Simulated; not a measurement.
**ZnSe wire along [110], 24 atoms a period, H-terminated: bands by functional**

What gap, if any, does the ZnSe wire along [110], 24 atoms a period, H-terminated have, and how does it change with the functional?

Method: DFT PBE, plane waves, PAW; relaxation of a wire's period; PAW set soft_1, in the first sound run; inputs show where later runs differ.

### Step 1. The starting structure

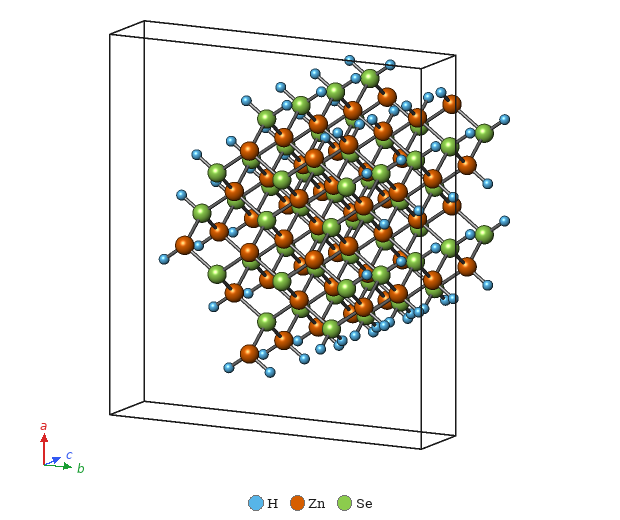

The starting structure, seen at a slant to the c axis (hydrogen blue, zinc orange, selenium green). 1×1×4 cells are drawn. Some periodic images of atoms are drawn too.

The cell holds 40 atoms: 16 H, 12 Zn and 12 Se. Cell: a = 21.528 Å, b = 19.527 Å, c = 4.059 Å, α = 90.0°, β = 90.0°, γ = 90.0°. Vacuum lies along a and b. The structure's axis is c.

### Step 2. The relaxed wire

Band widths follow the bond lengths, so the wire is relaxed first. The atoms and the third cell vector are free; the box across stays fixed as vacuum. A Fermi-Dirac smearing is set since the result may be a metal. The pressure printed is a third of the stress's trace over the whole box, vacuum included; only the stress along the axis is relaxed.

Contents of input.yaml:

```yaml
crystal:
  lattice:
    - [21.528, 0.0, 0.0]
    - [0.0, 19.527, 0.0]
    - [0.0, 0.0, 4.058792924]
  atoms:
    - { symbol: H, position: [0.157933854, 0.381973315, 0.0] }
    - { symbol: Zn, position: [0.200307201, 0.448038998, 0.0] }
    - { symbol: Se, position: [0.40027933, 0.344111285, 0.0] }
    - { symbol: H, position: [0.424563359, 0.174117888, 0.0] }
    - { symbol: Zn, position: [0.466936707, 0.240183571, 0.0] }
    - { symbol: Zn, position: [0.466936707, 0.448038998, 0.0] }
    - { symbol: Se, position: [0.666908836, 0.344111285, 0.0] }
    - { symbol: H, position: [0.708745812, 0.278881876, 0.0] }
    - { symbol: Zn, position: [0.733566213, 0.448038998, 0.0] }
    - { symbol: H, position: [0.225127602, 0.655894425, 0.186178948] }
    - { symbol: H, position: [0.77593956, 0.655894425, 0.317844399] }
    - { symbol: Se, position: [0.266964578, 0.655894425, 0.5] }
    - { symbol: Se, position: [0.266964578, 0.448038998, 0.5] }
    - { symbol: H, position: [0.291248606, 0.278045602, 0.5] }
    - { symbol: H, position: [0.291248606, 0.825887822, 0.5] }
    - { symbol: Zn, position: [0.333621954, 0.344111285, 0.5] }
    - { symbol: Zn, position: [0.333621954, 0.551966712, 0.5] }
    - { symbol: Zn, position: [0.333621954, 0.759822139, 0.5] }
    - { symbol: Se, position: [0.533594083, 0.240183571, 0.5] }
    - { symbol: Se, position: [0.533594083, 0.655894425, 0.5] }
    - { symbol: Se, position: [0.533594083, 0.448038998, 0.5] }
    - { symbol: H, position: [0.557878112, 0.825887822, 0.5] }
    - { symbol: H, position: [0.575431059, 0.174954163, 0.5] }
    - { symbol: Zn, position: [0.60025146, 0.344111285, 0.5] }
    - { symbol: Zn, position: [0.60025146, 0.551966712, 0.5] }
    - { symbol: Zn, position: [0.60025146, 0.759822139, 0.5] }
    - { symbol: Se, position: [0.800223589, 0.448038998, 0.5] }
    - { symbol: H, position: [0.842060565, 0.38280959, 0.5] }
    - { symbol: H, position: [0.842060565, 0.513268407, 0.5] }
    - { symbol: H, position: [0.77593956, 0.655894425, 0.682155601] }
    - { symbol: H, position: [0.225127602, 0.655894425, 0.813821052] }
    - { symbol: H, position: [0.157933854, 0.514104682, 0.0] }
    - { symbol: Se, position: [0.40027933, 0.551966712, 0.0] }
    - { symbol: Se, position: [0.40027933, 0.759822139, 0.0] }
    - { symbol: H, position: [0.442116306, 0.825051548, 0.0] }
    - { symbol: Zn, position: [0.466936707, 0.655894425, 0.0] }
    - { symbol: Se, position: [0.666908836, 0.551966712, 0.0] }
    - { symbol: Se, position: [0.666908836, 0.759822139, 0.0] }
    - { symbol: H, position: [0.708745812, 0.825051548, 0.0] }
    - { symbol: Zn, position: [0.733566213, 0.655894425, 0.0] }
kpoints:
  mp_grid: { grid: [1, 1, 20] }
scf:
  occupations: { method: fermi_dirac, width: 0.05 }
hamiltonian:
  xc: pbe
  pseudopotentials: { kind: paw, paw: { folder: soft_1 } }
relax:
  cell: { fix: [a, b, alpha, beta, gamma] }
  max_steps: 45
  f_tol: 0.03
```

On the command line:

```console
dft run input.yaml --threads 4 --pin off --max-ram 16384MiB --backend cpu --events-out ev --progress --plain --runs-dir out
```

Numbers of over 12 decimals in the logs are rounded to 6 here.

The program printed:

```text
Engine: dft, aarch64-unknown-linux-gnu
Pseudopotentials: kind: paw
Pseudopotential: H, paw, valence charge 1, recommended cutoff 420 eV (normal), soft_1/H.paw
Pseudopotential: Zn, paw, valence charge 12, recommended cutoff 420 eV (normal), soft_1/Zn.paw
Pseudopotential: Se, paw, valence charge 16, recommended cutoff 420 eV (normal), soft_1/Se.paw
Functional definition: PBE
  parameter kappa = 0.804
  parameter beta = 0.066725
  exchange = pbe_x(kappa = kappa, mu = beta*pi^2/3)
  correlation = pbe_c(beta = beta)
Crystal: 40 atoms, lattice volume = 1706.224 Å³
Basis set: ecut = 420 eV, 33391 PW (Γ), exchange–correlation on 288×270×60 points (8 copies of the dense FFT grid, shifted against one another)
Bands: 216, of which v1, the nominal top of the filled ones, is band 176 counted from 1 (175 counted from 0)
Symmetry: 2 space group operations
Space group: Pm (ITA 6), of the structure as read, at distance tolerance 1.2e-4 Å
k-points: 11 of 20
Non-local potential: H, projectors of the file, l = 0: 2, l = 1: 1
Non-local potential: Zn, projectors of the file, l = 0: 2, l = 1: 2, l = 2: 3, l = 3: 1
Non-local potential: Se, projectors of the file, l = 0: 2, l = 1: 2, l = 2: 3, l = 3: 1
PAW form: soft (Blöchl's): semilocal exchange-correlation on the pseudo side does not see the compensation charge
PAW one-centre angular grid: H, 110 points (default); XC on 64 Gauss nodes
PAW one-centre angular grid: Zn, 590 points (default); XC on 64 Gauss nodes
PAW one-centre angular grid: Se, 590 points (default); XC on 64 Gauss nodes
Initial density: superposition of atomic densities (neutral atoms: chi_scale 0, normalization atom)
Initial wavefunctions: pseudopotential atomic-orbital guess
Functional: x = pbe(κ = 0.804, μ = 0.219515), c = pbe(β = 0.066725)
SCF iter   1: F=—  HF=-105722.762885 eV  |F-HF|=—  |Δ(HF+E_count)|=         —  Δρ=3.46e-2  dr2=3.99e1  ethr=3.10e-3  ⟨swp⟩=6.9  Hψ=10519  notcnv=0  defer=212
preconditioner: auto → LDOS  [metal: Δε(μ)=0.092 eV  Ē_g=9.935 eV  σ=0.050 eV  W_gap=0.43  n_scr=284 (ndim 8)  ℏωp=13.7 eV  f_vac=0.558  D(μ)=1.25/eV (n_scr^D=4)  β→1.0]
SCF iter   2: F=—  HF=-105895.404416 eV  |F-HF|=—  |Δ(HF+E_count)|=    1.73e2  Δρ=2.85e-1  dr2=6.21e3  ethr=3.10e-3  ⟨swp⟩=17.5  Hψ=16364  notcnv=0  defer=370  recentre
SCF iter   3: F=—  HF=-105719.054538 eV  |F-HF|=—  |Δ(HF+E_count)|=    1.76e2  Δρ=2.68e-2  dr2=2.73e1  ethr=3.10e-3  ⟨swp⟩=11.2  Hψ=11844  notcnv=0  defer=272
SCF iter   4: F=—  HF=-105715.574048 eV  |F-HF|=—  |Δ(HF+E_count)|=    3.48e0  Δρ=1.79e-2  dr2=1.71e1  ethr=3.10e-3  ⟨swp⟩=2.7  Hψ=2928  notcnv=0  defer=347
SCF iter   5: F=—  HF=-105712.871650 eV  |F-HF|=—  |Δ(HF+E_count)|=    2.70e0  Δρ=1.23e-2  dr2=8.37e0  ethr=3.10e-3  ⟨swp⟩=3.8  Hψ=4051  notcnv=0  defer=354
SCF iter   6: F=—  HF=-105711.802058 eV  |F-HF|=—  |Δ(HF+E_count)|=    1.07e0  Δρ=7.70e-3  dr2=2.17e0  ethr=2.38e-3  ⟨swp⟩=4.8  Hψ=3148  notcnv=0  defer=327
SCF iter   7: F=—  HF=-105711.525374 eV  |F-HF|=—  |Δ(HF+E_count)|=   2.77e-1  Δρ=4.88e-3  dr2=7.10e-1  ethr=6.17e-4  ⟨swp⟩=5.5  Hψ=3347  notcnv=0  defer=319
SCF iter   8: F=—  HF=-105711.446497 eV  |F-HF|=—  |Δ(HF+E_count)|=   7.89e-2  Δρ=2.54e-3  dr2=4.03e-1  ethr=2.02e-4  ⟨swp⟩=4.5  Hψ=3151  notcnv=0  defer=311
SCF iter   9: F=—  HF=-105711.443981 eV  |F-HF|=—  |Δ(HF+E_count)|=   2.52e-3  Δρ=2.60e-3  dr2=3.46e-1  ethr=1.14e-4  ⟨swp⟩=3.8  Hψ=3811  notcnv=0  defer=313
SCF iter  10: F=—  HF=-105711.425503 eV  |F-HF|=—  |Δ(HF+E_count)|=   1.85e-2  Δρ=1.49e-3  dr2=1.31e-1  ethr=9.82e-5  ⟨swp⟩=2.3  Hψ=3063  notcnv=0  defer=311
SCF iter  11: F=—  HF=-105711.419088 eV  |F-HF|=—  |Δ(HF+E_count)|=   6.42e-3  Δρ=8.02e-4  dr2=3.47e-2  ethr=3.72e-5  ⟨swp⟩=2.1  Hψ=2203  notcnv=0  defer=311
SCF iter  12: F=—  HF=-105711.417482 eV  |F-HF|=—  |Δ(HF+E_count)|=   1.61e-3  Δρ=3.32e-4  dr2=5.48e-3  ethr=9.86e-6  ⟨swp⟩=2.3  Hψ=2526  notcnv=0  defer=307
SCF iter  13: F=—  HF=-105711.417323 eV  |F-HF|=—  |Δ(HF+E_count)|=   1.59e-4  Δρ=2.08e-4  dr2=2.12e-3  ethr=1.56e-6  ⟨swp⟩=2.1  Hψ=3217  notcnv=0  defer=307
SCF iter  14: F=—  HF=-105711.417255 eV  |F-HF|=—  |Δ(HF+E_count)|=   6.83e-5  Δρ=1.25e-4  dr2=5.34e-4  ethr=6.01e-7  ⟨swp⟩=2.1  Hψ=2986  notcnv=0  defer=307
SCF iter  15: F=—  HF=-105711.417226 eV  |F-HF|=—  |Δ(HF+E_count)|=   2.89e-5  Δρ=8.80e-5  dr2=2.34e-4  ethr=1.52e-7  ⟨swp⟩=2.0  Hψ=3172  notcnv=0  defer=307
SCF iter  16: F=—  HF=-105711.417218 eV  |F-HF|=—  |Δ(HF+E_count)|=   7.97e-6  Δρ=6.89e-5  dr2=1.50e-4  ethr=6.66e-8  ⟨swp⟩=2.0  Hψ=3216  notcnv=0  defer=307
SCF iter  17: F=—  HF=-105711.417209 eV  |F-HF|=—  |Δ(HF+E_count)|=   9.37e-6  Δρ=5.40e-5  dr2=9.21e-5  ethr=4.25e-8  ⟨swp⟩=2.0  Hψ=3171  notcnv=0  defer=307
SCF iter  18: F=—  HF=-105711.417494 eV  |F-HF|=—  |Δ(HF+E_count)|=   2.85e-4  Δρ=3.85e-5  dr2=4.27e-5  ethr=2.62e-8  ⟨swp⟩=2.0  Hψ=2922  notcnv=0  defer=307
SCF iter  19: F=—  HF=-105711.417493 eV  |F-HF|=—  |Δ(HF+E_count)|=   8.89e-7  Δρ=2.62e-5  dr2=2.24e-5  ethr=1.21e-8  ⟨swp⟩=2.1  Hψ=2915  notcnv=0  defer=307
SCF iter  20: F=—  HF=-105711.417492 eV  |F-HF|=—  |Δ(HF+E_count)|=   1.19e-6  Δρ=1.86e-5  dr2=1.27e-5  ethr=6.37e-9  ⟨swp⟩=2.0  Hψ=2943  notcnv=0  defer=307
SCF iter  21: F=—  HF=-105711.417491 eV  |F-HF|=—  |Δ(HF+E_count)|=   2.67e-7  Δρ=1.51e-5  dr2=5.99e-6  ethr=3.61e-9  ⟨swp⟩=2.1  Hψ=3211  notcnv=0  defer=307
SCF iter  22: F=—  HF=-105711.417492 eV  |F-HF|=—  |Δ(HF+E_count)|=   4.52e-7  Δρ=1.21e-5  dr2=2.96e-6  ethr=1.70e-9  ⟨swp⟩=2.1  Hψ=3281  notcnv=0  defer=307
SCF iter  23: F=—  HF=-105711.417492 eV  |F-HF|=—  |Δ(HF+E_count)|=   1.73e-8  Δρ=6.69e-6  dr2=9.20e-7  ethr=8.41e-10  ⟨swp⟩=2.1  Hψ=3219  notcnv=0  defer=307
SCF iter  24: F=—  HF=-105711.417492 eV  |F-HF|=—  |Δ(HF+E_count)|=   2.29e-7  Δρ=4.36e-6  dr2=4.77e-7  ethr=2.61e-10  ⟨swp⟩=2.1  Hψ=3161  notcnv=0  defer=307
SCF iter  25: F=—  HF=-105711.417492 eV  |F-HF|=—  |Δ(HF+E_count)|=   1.84e-7  Δρ=3.43e-6  dr2=2.79e-7  ethr=1.35e-10  ⟨swp⟩=2.0  Hψ=3156  notcnv=0  defer=307
SCF iter  26: F=—  HF=-105711.417492 eV  |F-HF|=—  |Δ(HF+E_count)|=   1.61e-7  Δρ=2.25e-6  dr2=1.22e-7  ethr=7.92e-11  ⟨swp⟩=2.1  Hψ=3197  notcnv=0  defer=307
SCF iter  27: F=-105711.417492 eV  HF=-105711.417492 eV  |F-HF|=5.22e-8  |Δ(HF+E_count)|=   6.47e-8  Δρ=1.51e-6  dr2=5.19e-8  ethr=2.84e-11  ⟨swp⟩=4.3  Hψ=6819  notcnv=0
SCF 1 converged in 27 iterations: F = -105711.417492 eV  dr2 = 5.19e-8
  greatest PAW one-centre occupation: 1.000 electrons in one spin orbital (limit 2), on the Se atom at site 11 (counted from 0), in its partial waves of l = 2
[...]
SCF iter  10: F=—  HF=-105714.358187 eV  |F-HF|=—  |Δ(HF+E_count)|=   8.62e-8  Δρ=5.66e-7  dr2=1.43e-8  ethr=1.22e-11  ⟨swp⟩=2.0  Hψ=3187  notcnv=0  defer=305
SCF iter  11: F=—  HF=-105714.358187 eV  |F-HF|=—  |Δ(HF+E_count)|=   1.55e-7  Δρ=3.59e-7  dr2=4.74e-9  ethr=4.08e-12  ⟨swp⟩=2.0  Hψ=3103  notcnv=0  defer=305
SCF iter  12: F=—  HF=-105714.358187 eV  |F-HF|=—  |Δ(HF+E_count)|=   2.02e-7  Δρ=2.25e-7  dr2=1.44e-9  ethr=1.35e-12  ⟨swp⟩=2.1  Hψ=3187  notcnv=0  defer=305
SCF iter  13: F=—  HF=-105714.358187 eV  |F-HF|=—  |Δ(HF+E_count)|=   1.45e-8  Δρ=1.46e-7  dr2=4.73e-10  ethr=1.00e-12  ⟨swp⟩=2.0  Hψ=2967  notcnv=0  defer=305
SCF iter  14: F=-105714.358187 eV  HF=-105714.358187 eV  |F-HF|=2.35e-8  |Δ(HF+E_count)|=   2.23e-9  Δρ=9.61e-8  dr2=1.87e-10  ethr=1.00e-12  ⟨swp⟩=4.0  Hψ=6999  notcnv=0
SCF 14 converged in 14 iterations: F = -105714.358187 eV  dr2 = 1.87e-10
relax step  14: F+E_penalty+E_count = -105714.35818700 eV  Δ(F+E_penalty+E_count) = -1.109e-2 eV  max|allowed force component| = 2.598e-2 eV/Å  Δτ_max = 0.0000 Å  P = -0.021 GPa  Ω = 1757.257 Å³  fix = [a, b, alpha, beta, gamma]  reactions: a -0.066, b +0.003 GPa; gamma -0.001 GPa/rad  stress off target by 3.29e-4 GPa on what of the cell is left free  SCF on the basis re-selected at this cell (its energy is not comparable with the rows above)  (14 SCF iters)
basis re-selected at this cell: Δ(F+E_penalty+E_count) = -1.109e-2 eV, ΔP = +0.002 GPa vs the last step (what re-selecting the basis moved, of the pressure what is left beyond the Pulay correction that the steps carried, after the strain that the cell walked since its last selection, with what the two solves' SCF thresholds leave and, on support functions, any second-order correction that the steps lacked; it is no m [...]
SCF converged after 14 iterations
Free energy (F): -105714.358187 eV
Harris-Foulkes:  -105714.358187 eV  (|F-HF|=2.35e-8)
Internal energy: -105714.299882 eV  (E = F + TS)
E sigma→0 (E₀):  -105714.329035 eV
Entropy (-TS):   -0.058305 eV (-1.458 meV/atom)
Fermi energy:    -0.839457 eV
--- Per-component energies (eV) ---
  E_band       = -7475.872652
  E_kinetic    = 3284.555570
  E_local      = -244932.027913  (includes V_loc(G=0)·N_el)
  E_nonlocal   = 5591.814411
  E_hartree    = 118869.455880
  E_xc         = -2087.999841
  E_vxc        = -1857.006682  (∫ρ·V_xc dr)
  E_paw        = -48338.328811  (= ΣΔE_a)
  E_vpaw       = -7302.099422  (= ΣTr[D̂ρ^β])
  E_aug_tail   = -0.022667  (compensation charges beyond the density's cutoff)
  E_ewald      = 61898.253489
  E_smearing   = -0.058305  (= −TS)
  E_closure    = 0.000000  (closes the sum)
  Σ components = -105714.358187   (vs F -105714.358187, Δ=0.00e0)
--- Forces (eV/Å), atoms counted from 1 ---
  atom   1  H      0.01900819     0.02598396     0.00000000
  atom   2  Zn    -0.02545787    -0.00467499     0.00000000
  atom   3  Se     0.00101407    -0.00288459     0.00000000
  atom   4  H     -0.00266245    -0.01314815     0.00000000
  atom   5  Zn    -0.00070431     0.01716836     0.00000000
  atom   6  Zn     0.00285530    -0.00227030     0.00000000
  atom   7  Se    -0.00029444    -0.00049302     0.00000000
  atom   8  H     -0.00288025     0.00270884     0.00000000
  atom   9  Zn     0.00195870    -0.00485288     0.00000000
  atom  10  H      0.00166147     0.00365477     0.00250633
  atom  11  H      0.00016402     0.00109905     0.02171942
  atom  12  Se    -0.01194605    -0.00520759     0.00000000
  atom  13  Se    -0.00061757    -0.00046526     0.00000000
  atom  14  H     -0.00094111    -0.00096466     0.00000000
  atom  15  H      0.00682973     0.00222734     0.00000000
  atom  16  Zn     0.00348111     0.00241442     0.00000000
  atom  17  Zn    -0.00074141    -0.00509243     0.00000000
  atom  18  Zn    -0.00019499    -0.00697355     0.00000000
  atom  19  Se    -0.00046842     0.00226362     0.00000000
  atom  20  Se     0.00373244     0.00606919     0.00000000
  atom  21  Se    -0.00186105     0.00161040     0.00000000
  atom  22  H      0.00011360    -0.00227990     0.00000000
  atom  23  H     -0.00182023     0.00075134     0.00000000
  atom  24  Zn    -0.00054055    -0.00158137     0.00000000
  atom  25  Zn     0.00210051     0.00147383     0.00000000
  atom  26  Zn    -0.00403648     0.00136424     0.00000000
  atom  27  Se     0.02459845    -0.02048625     0.00000000
  atom  28  H     -0.01660232     0.02030499     0.00000000
  atom  29  H     -0.00636878    -0.00274526     0.00000000
  atom  30  H      0.00016402     0.00109905    -0.02171942
  atom  31  H      0.00166147     0.00365477    -0.00250633
  atom  32  H      0.00111379    -0.02256329     0.00000000
  atom  33  Se     0.00246145    -0.00255208     0.00000000
  atom  34  Se     0.00043296     0.01691419     0.00000000
  atom  35  H     -0.00197599     0.00056635     0.00000000
  atom  36  Zn     0.00052870    -0.00371321     0.00000000
  atom  37  Se     0.00509669    -0.00712353     0.00000000
  atom  38  Se     0.00235219    -0.00157813     0.00000000
  atom  39  H     -0.00442233    -0.00268401     0.00000000
  atom  40  Zn     0.00320474     0.00300719     0.00000000
  max |Σ_I F_I| component: 3.01e-6 eV/Å
--- Stress (GPa, compression-positive) ---
       -0.066017       0.001339       0.000000
        0.001339       0.003493       0.000000
        0.000000       0.000000      -0.000329
  P = ⅓ Tr σ = -0.0210 GPa (-0.210 kbar)
--- Relaxed structure (13 steps of the walk, 13 accepted, 1 SCFs on fresh bases) ---
  F+E_penalty+E_count = -105714.35818700 eV   max|allowed force component| = 2.598e-2 eV/Å   (the final SCF, on the basis selected at the relaxed cell)
  cell:  # Å, volume = 1757.2567 Å³
    - [21.528, 0, 0.0]
    - [0, 19.527, 0.0]
    - [0.0, 0.0, 4.180190]
  atoms:
    - { symbol: H, position: [0.158850, 0.396131, 0] }
    - { symbol: Zn, position: [0.195172, 0.465072, 0] }
    - { symbol: Se, position: [0.393300, 0.341105, 0] }
    - { symbol: H, position: [0.424782, 0.151426, 0] }
    - { symbol: Zn, position: [0.438760, 0.228455, 0] }
    - { symbol: Zn, position: [0.459991, 0.439836, 0] }
    - { symbol: Se, position: [0.659994, 0.351057, 0] }
    - { symbol: H, position: [0.700035, 0.289250, 0] }
    - { symbol: Zn, position: [0.732970, 0.455085, 0] }
    - { symbol: H, position: [0.246120, 0.644208, 0.113929] }
    - { symbol: H, position: [0.783422, 0.650765, 0.391487] }
    - { symbol: Se, position: [0.271200, 0.652690, 0.5] }
    - { symbol: Se, position: [0.267582, 0.443634, 0.5] }
    - { symbol: H, position: [0.290525, 0.257352, 0.5] }
    - { symbol: H, position: [0.290661, 0.839015, 0.5] }
    - { symbol: Zn, position: [0.318100, 0.330441, 0.5] }
    - { symbol: Zn, position: [0.333300, 0.542198, 0.5] }
    - { symbol: Zn, position: [0.323739, 0.769069, 0.5] }
    - { symbol: Se, position: [0.520413, 0.244133, 0.5] }
    - { symbol: Se, position: [0.533136, 0.654533, 0.5] }
    - { symbol: Se, position: [0.530093, 0.447234, 0.5] }
    - { symbol: H, position: [0.560765, 0.838770, 0.5] }
    - { symbol: H, position: [0.564833, 0.186135, 0.5] }
    - { symbol: Zn, position: [0.587838, 0.341353, 0.5] }
    - { symbol: Zn, position: [0.596350, 0.549709, 0.5] }
    - { symbol: Zn, position: [0.589411, 0.766136, 0.5] }
    - { symbol: Se, position: [0.816262, 0.481518, 0.5] }
    - { symbol: H, position: [0.847900, 0.414321, 0.5] }
    - { symbol: H, position: [0.879958, 0.517156, 0.5] }
    - { symbol: H, position: [0.783422, 0.650765, 0.608513] }
    - { symbol: H, position: [0.246120, 0.644208, 0.886071] }
    - { symbol: H, position: [0.200481, 0.545475, 0] }
    - { symbol: Se, position: [0.400277, 0.547703, 0] }
    - { symbol: Se, position: [0.394036, 0.746882, 0] }
    - { symbol: H, position: [0.435302, 0.807618, 0] }
    - { symbol: Zn, position: [0.467633, 0.648084, 0] }
    - { symbol: Se, position: [0.664258, 0.553625, 0] }
    - { symbol: Se, position: [0.660775, 0.745418, 0] }
    - { symbol: H, position: [0.697699, 0.809422, 0] }
    - { symbol: Zn, position: [0.743004, 0.652404, 0] }
```

Elapsed: 52 min, on 4 threads of Arm Neoverse V1, shared host; peak memory 7.3 GiB.

(Part 1 of 2 ends here.)

[Logs are printed without paths, hosts, clocks, repeated set-up lines and the standing remarks that a program may print on its own settings, such as how far it seeks lower states.]

[Hosts, paths, dates, database ids (printed as entryN), source tags and the programs' standing remarks are cut or masked in the printed files.]
